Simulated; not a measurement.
# C2H8Ge2O: single point from an input written key by key

Aim: a single point from an input written key by key, for C2H8Ge2O, run from a script. SMILES: O=C[CH]([GeH3])[GeH3].

Computed with the Python package of the program. Level of theory: PBE/def2-SVP.

### Step 1. The structure

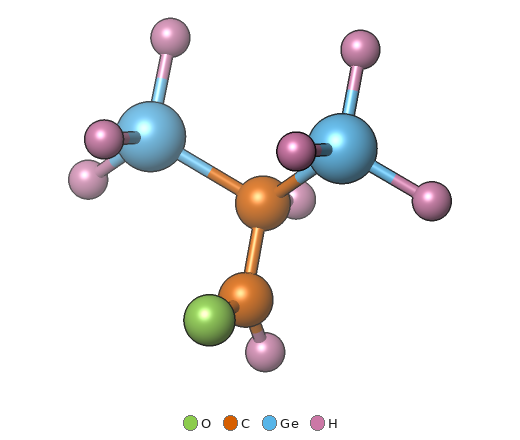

The structure that the script starts from, seen from a chosen angle (oxygen green, carbon orange, germanium blue, hydrogen pink).

No structure file is read: the coordinates are typed or built in the script.

### Step 2. The script

Input file c2h8ge2o.py:

```python
"""C2H8Ge2O through the session interface."""

import dft as az

DECK = """
crystal:
  periodic: [false, false, false]
  atoms:
    - { symbol: O, position_ang: [-0.3237, 2.1467, 0.6542] }
    - { symbol: C, position_ang: [-0.7243, 1.5059, -0.3054] }
    - { symbol: C, position_ang: [-0.3392, 0.0692, -0.4842] }
    - { symbol: Ge, position_ang: [1.5953, -0.1031, -0.6434] }
    - { symbol: Ge, position_ang: [-0.965, -0.9967, 1.0222] }
    - { symbol: H, position_ang: [-1.3671, 1.9855, -1.0362] }
    - { symbol: H, position_ang: [-0.8056, -0.3232, -1.4118] }
    - { symbol: H, position_ang: [2.0887, 0.7325, -1.8518] }
    - { symbol: H, position_ang: [2.2671, 0.4128, 0.6548] }
    - { symbol: H, position_ang: [1.9616, -1.5938, -0.8574] }
    - { symbol: H, position_ang: [-0.3028, -0.4841, 2.3265] }
    - { symbol: H, position_ang: [-2.5055, -0.871, 1.1368] }
    - { symbol: H, position_ang: [-0.5796, -2.4807, 0.7957] }
basis:
  gaussian: { orbitals: def2-SVP }
hamiltonian:
  xc: pbe
accuracy: medium
scf:
  lower_state_search: standard
"""

session = az.Session.from_yaml(DECK)
data = session.plan(threads=1).execute().report

for key in ("converged", "free_energy_ev", "reference_energy_ev", "n_frozen", "n_occupied", "n_virtual"):
    print(f"{key:22s} {data[key]}")
symbols = ["O", "C", "C", "Ge", "Ge", "H", "H", "H", "H", "H", "H", "H", "H"]
state = data["mean_field"]["state"]
print(f"mean field: {state['energy']['hartree']:.7f} Ha, <S^2> = {abs(state['spin_squared']):.4f}, stability: {state.get('stability', {}).get('kind')}")
```

### Step 3. Launch

On the command line:

```
$ python c2h8ge2o.py
```

Log:

```text
converged              True
free_energy_ev         -117247.24160786936
reference_energy_ev    -117247.24160786936
n_frozen               0
n_occupied             [46, 46]
n_virtual              [100, 100]
mean field: -4308.7566561 Ha, <S^2> = 0.0000, stability: minimum
```

Run time: 4.9 s. Hardware: 1 thread of Arm Neoverse V2, shared host; peak memory 0.25 GiB.

### Step 4. The run's own record

From the engine's report, whether the script printed it or not:

```tsv
item	value
SCF cycles in all	18
orbitals	146
total energy (eV)	-117247.24161
```

### Step 5. Again, from the shell

The engine's input of that run, saved to a file, gives the whole log.

Input file input.yaml:

```yaml
crystal:
  periodic: [false, false, false]
  atoms:
    - { symbol: O, position_ang: [-0.3237, 2.1467, 0.6542] }
    - { symbol: C, position_ang: [-0.7243, 1.5059, -0.3054] }
    - { symbol: C, position_ang: [-0.3392, 0.0692, -0.4842] }
    - { symbol: Ge, position_ang: [1.5953, -0.1031, -0.6434] }
    - { symbol: Ge, position_ang: [-0.965, -0.9967, 1.0222] }
    - { symbol: H, position_ang: [-1.3671, 1.9855, -1.0362] }
    - { symbol: H, position_ang: [-0.8056, -0.3232, -1.4118] }
    - { symbol: H, position_ang: [2.0887, 0.7325, -1.8518] }
    - { symbol: H, position_ang: [2.2671, 0.4128, 0.6548] }
    - { symbol: H, position_ang: [1.9616, -1.5938, -0.8574] }
    - { symbol: H, position_ang: [-0.3028, -0.4841, 2.3265] }
    - { symbol: H, position_ang: [-2.5055, -0.871, 1.1368] }
    - { symbol: H, position_ang: [-0.5796, -2.4807, 0.7957] }
basis:
  gaussian: { orbitals: def2-SVP }
hamiltonian:
  xc: pbe
accuracy: medium
scf:
  lower_state_search: standard
```

On the command line:

```
$ dft run input.yaml --threads 1 --pin off --max-ram 4096MiB --backend cpu --events-out ev --progress --plain --runs-dir out
```

Log:

```text
Warning: RAYON_NUM_THREADS=1 ignored (pool sized by the plan → 1); use --threads N
Engine: dft, aarch64-unknown-linux-gnu
Functional definition: PBE
  parameter kappa = 0.804
  parameter beta = 0.06672455060314922
  exchange = pbe_x(kappa = kappa, mu = beta*pi^2/3)
  correlation = pbe_c(beta = beta)
1625 factors; their error is unknown
mean field evaluation 1: about -117239.1570 eV, gradient 6.4e1 eV
mean field evaluation 2: about -117210.0935 eV, gradient 1.3e2 eV
mean field evaluation 4: about -117246.8517 eV, gradient 1.5e1 eV
mean field evaluation 8: about -117247.3340 eV, gradient 2.7e-1 eV
mean field evaluation 16: about -117247.2416 eV, gradient 2.0e-4 eV
mean field -117247.24156716 eV, -4308.7566545584 hartree, gradient 2.4e-5 eV, S^2 0.000000; 0 other end points of the search recorded, 0 dependent functions left out
reference -117247.24160787 eV, -4308.7566560545 hartree; 46, 46 occupied and 100, 100 virtual orbitals, 1625 factors
Total energy: -117247.24160787 eV, -4308.7566560545 hartree
```

It took 4.8 s on 1 thread of Arm Neoverse V2, shared host; peak memory 0.2 GiB.

Script and command line differ by 0.000 meV in the energy.

### Step 6. Outcome

| quantity | value |
| --- | --- |
| total energy | -117247.2416 eV |

In words: The run converged in 18 cycles with 146 orbitals. These settings explore the input space; basis and method may be short of convergence. The geometry is a force-field or estimated start, not a minimum of this method, and the basis set is short of its limit.
